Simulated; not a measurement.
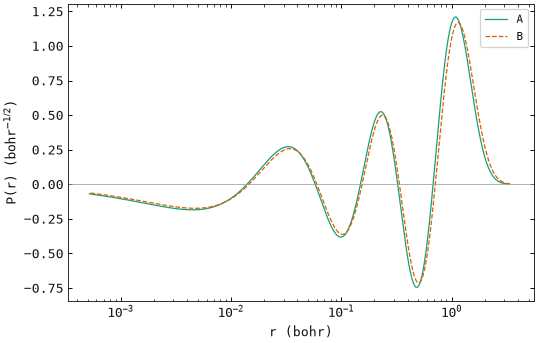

Two nuclei with the same 79 electrons, [Xe] 4f14 5d10 6s1 (high spin), were computed: Am¹⁶⁺; Bk¹⁸⁺. Computed with the in-house radial solver: scalar-relativistic Kohn-Sham, PBE, spin-polarised, spherical densities, finite nucleus.

The plot shows P(r) = r R(r) of the 6s up orbital in both runs (large components where relativistic).

> Which curve belongs to which run?

A is Bk¹⁸⁺ (⟨r⟩ = 1.10 bohr, eigenvalue −356.5 eV); B is Am¹⁶⁺ (⟨r⟩ = 1.17 bohr, eigenvalue −300.2 eV). The larger nuclear charge pulls the orbital in.

Timing: of two timed runs behind this, the shorter needed 8.8 s of wall time and the longer 9.1 s, on one thread (processor not recorded).
